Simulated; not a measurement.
# Random alloy of the monolayer 2H MoS2-MoSe2 line, x = 0.88 (75 atoms): relaxation and levels of theory

Which bonds does the relaxation leave, and how do the Kohn-Sham gap and forces change with k-mesh and functional?

Calculated with an electronic-structure code: Kohn-Sham DFT, PBE, PAW (set soft_2, large core), plane waves; cutoff 420 eV, Γ point, fermi-dirac smearing of 0.025 eV.

**The cell**

The cell holds 75 atoms: 25 Mo, 44 Se and 6 S. Cell: a = 16.512 Å, b = 16.512 Å, c = 18.500 Å, α = 90.0°, β = 90.0°, γ = 120.0°. It derives from MoS2 (monolayer 2H MoS2-MoSe2) and MoSe2, repeated 5×5×1. Monolayer 2H MoS2-MoSe2: 75 atoms, 44 of 50 S sites given to Se at random, cell and internal coordinates interpolated linearly between the end members (Vegard's rule); not relaxed, displaced by a Gaussian of 0.02 Å. Lattice constants are starting values near those of PBE. Vacuum lies along c.

The atoms were relaxed with PBE. The walk converged after 4 steps, with a largest force component of 0.0121 eV/Å; it began at an r.m.s. force component of 0.50 eV/Å. The energy fell by 20.8 meV an atom.

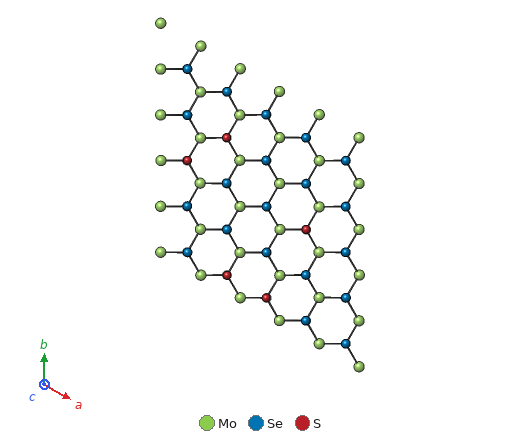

The relaxed cell. Bonds to atoms that aren't drawn are left out. Some periodic images of atoms are drawn too.

The input of the reference single point:

```yaml
crystal:
  lattice:
    - [16.5125, 0.0, 0.0]
    - [-8.25625, 14.30024, 0.0]
    - [0.0, 0.0, 18.5]
  atoms:
    - { symbol: Mo, position: [0.00045, 0.00017, 0.50182] }
    - { symbol: Se, position: [0.1354, 0.06697, 0.59145] }
    - { symbol: Se, position: [0.13336, 0.06679, 0.41071] }
    - { symbol: Mo, position: [0.9999, 0.20046, 0.50143] }
    [... 69 atom lines left out ...]
    - { symbol: Se, position: [0.93382, 0.86654, 0.5923] }
    - { symbol: Se, position: [0.9334, 0.86677, 0.4113] }
kpoints:
  mp_grid: { grid: [1, 1, 1] }
hamiltonian:
  xc: pbe
  pseudopotentials: { kind: paw, core: large }
scf:
  occupations: { method: fermi_dirac, width: 0.025 }
output:
  forces: true
  populations: true
  dos:
    method: { smearing: { sigma: 0.08 } }
    de: 0.05
    projected: { site_lists: { Mo: [Mo], S: [S], Se: [Se] } }
  eigenvalues: true
  write_density: true
  write_potential: true
  volumetric_format: npy
```

**Bonds after relaxation**

Bonds by pair of elements; cutoffs follow the first minimum of g(r), held within bounds set by covalent radii, and pairs that aren't listed don't count as bonded:

| pair A-B | cutoff (Å) | bonds | mean length (Å) | spread (Å) | shortest (Å) | B about A | A about B |
| --- | --- | --- | --- | --- | --- | --- | --- |
| Se-Mo | 3.21 | 132 | 2.54 | 0.003 | 2.54 | 3 | 5.28 |
| Mo-S | 3.03 | 18 | 2.41 | 0.002 | 2.41 | 0.72 | 3 |

How many atoms have how many bonded neighbours:

| element | mean | 3 | 6 |
| --- | --- | --- | --- |
| Mo | 6 | 0 | 25 |
| S | 3 | 6 | 0 |
| Se | 3 | 44 | 0 |

**Levels of theory**

Single points at the relaxed geometry:

| functional | k-mesh | Kohn-Sham gap (eV) | r.m.s. force component (eV/Å) | SCF cycles | time |
| --- | --- | --- | --- | --- | --- |
| PBE | 1×1×1 | 1.849 | 0.002 | 17 | 5.8 s |
| PBE | 2×2×1 | 1.662 | 0.003 | 17 | 11 s |
| HSE06 | 1×1×1 | 2.412 | 0.259 | 35 | 27 s |
| PBEsol | 1×1×1 | 1.849 | 0.185 | 17 | 6.7 s |

The gap is that between the highest filled and lowest empty Kohn-Sham level on the run's k-points.

**Findings**

The Kohn-Sham gap is 1.85 eV with PBE on the 1×1×1 mesh and 1.66 eV on 2×2×1. On the 1×1×1 mesh HSE06 changes the gap by +0.56 eV against PBE. Carrying that shift over to the 2×2×1 mesh gives 1.66 + 0.56 = 2.22 eV, an estimate that takes the shift to be alike at all k-points. On the reference's mesh the gap changes with PBEsol by under 0.01 eV. The denser mesh moves the energy by -0.6 meV/atom.

Limits: All single points share the geometry relaxed with PBE. One random arrangement of the atoms on their sites. In some runs the program notes that potentials were chosen by core size and the exchange-correlation potential is rough where the density is thin. A 5×5 hexagonal cell on a 1×1×1 mesh doesn't sample the K point, where such monolayers often have their band edges, so gaps on such meshes can lie too high. Spin–orbit coupling is left out; it splits the top valence bands of compounds with Ge, As, Se, Sb or Te and narrows their gaps.

Wall times in the study that this comes from, which may hold more runs than are used here (Mo25Se44S6, 75 atoms, cutoff 420 eV), all on 1 × NVIDIA H100 80GB HBM3 with 5 threads of AMD EPYC 7R13 (Zen 3), shared host:

| run | level | k-mesh | wall time |
| --- | --- | --- | --- |
| SCF | PBE | 1×1×1 | 5.5 s |
| relaxation of atoms | PBE | 1×1×1 | 9.8 s |
| SCF and DOS | PBE | 1×1×1 | 5.8 s |
| SCF and DOS | PBE | 2×2×1 | 11 s |
| SCF and DOS | HSE06 | 1×1×1 | 27 s |
| SCF and DOS | PBEsol | 1×1×1 | 6.7 s |

[Logs are printed without paths, hosts, clocks, repeated set-up lines and the standing remarks that a program may print on its own settings, such as how far it seeks lower states.]

[Hosts, paths, dates, database ids (printed as entryN), source tags and the programs' standing remarks are cut or masked in the printed files.]
